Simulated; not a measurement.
# A ladder of methods for SnH2O2 (SMILES [OH][Sn][OH])

The species is SnH2O2 (5 atoms), meant as a singlet with charge 0. As SMILES, `[OH][Sn][OH]`. Geometry: optimised at wB97X-V/def2-SVP. This is one conformer, not always the lowest.

```xyz
5

O    -0.9769    0.1793   -0.6123
Sn   -0.1558   -0.9566    0.8120
O     1.5658    0.0052    0.6357
H    -1.8987    0.0009   -0.8363
H     1.5154    0.6974   -0.0405
```

Each level gives the dissociation energy of the H4–O1 bond into doublet H and doublet SnHO2 (shapes relaxed at wB97X-V/def2-SVP, no zero-point term) (eV). The values are calculated.

| level | kind | program | value (eV) | CPU time (all runs) |
| --- | --- | --- | --- | --- |
| HF/def2-TZVPP (core potential) | Hartree–Fock | unnamed code | 3.74 | 17 s |
| PBE/def2-TZVPP (core potential) | GGA | unnamed code | 5.11 | 10 s |
| r2SCAN/def2-TZVPP (core potential) | meta-GGA | unnamed code | 5.11 | 12 s |
| B3LYP/def2-TZVPP (core potential) | global hybrid | unnamed code | 5.14 | 9.5 s |
| wB97M-V/def2-TZVPP (core potential) | range-separated hybrid | unnamed code | 5.29 | 29 s |

Spin-orbit coupling, which can split open shells on such heavy atoms by tenths of an eV, is left out. The values span 3.74 to 5.29 eV. Hartree–Fock misses the correlation of the electron pair that is broken and comes out low. Measured bond enthalpies also hold zero-point and thermal terms, a few tenths of an eV less. Times are those of the runs behind each value, whatever else they computed, on shared processors: orders of magnitude only.

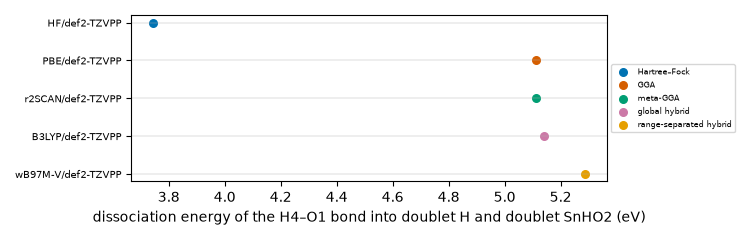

The values of the table, level by level.

Hardware for the timed runs behind this: one thread of Intel Xeon Platinum 8488C (Sapphire Rapids). The hosts were shared, and the program was a development build.
